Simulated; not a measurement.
System: PaI₃, space group Pm-3m (No. 221), 4 atoms in the cell, ReO3 type.

Space group Pm-3m (No. 221). a = 6.296 Å, b = 6.296 Å, c = 6.296 Å, α = 90.00°, β = 90.00°, γ = 90.00°
```csv
atom,site,symmetry,x,y,z
Pa,1a,m-3m,0.0000,0.0000,0.0000
I,3d,4/mm.m,0.5000,0.0000,0.0000
```

Computed with an electronic-structure code: DFT PBE+U, scalar-relativistic, plane waves, PAW, Ueff = 3 eV on Pa f, spin-polarised, 6×6×6 k mesh, Gaussian smearing of 0.05 eV.

How will the Pa f shell be filled?

Counting eigenvalues over 0.6 as filled, Pa has 2 filled f states (f²), 2 up and 0 down; the eigenvalues sum to 2.2. The small eigenvalues come from mixing with neighbours' orbitals.

The structure was built from a prototype or by substitution, so it need not be a known phase. The occupations of the open shells lower the symmetry of the state. Spin-orbit coupling is left out, which matters for Pa. Open shells can settle in several states, and this one need not be the lowest.

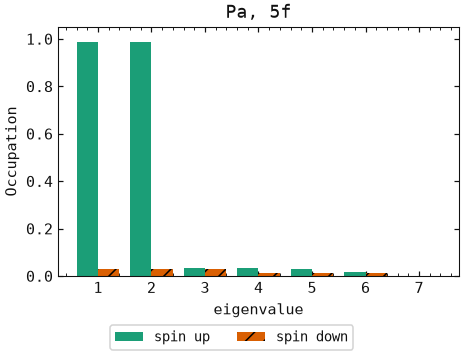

Eigenvalues of the local occupation matrix of the f shell (Löwdin-orthogonalised atomic projectors).

Run time: the PBE+U single point behind this (4 atoms in its input) took 67 s (wall time) on 2 threads of Arm Neoverse V1, with a peak memory of 1.1 GiB. Command: `dft run input.yaml --threads 2 --pin off --max-ram 3072MiB --backend cpu --events-out ev --progress --plain --runs-dir out`. The host was shared with other jobs. The program was a development build.
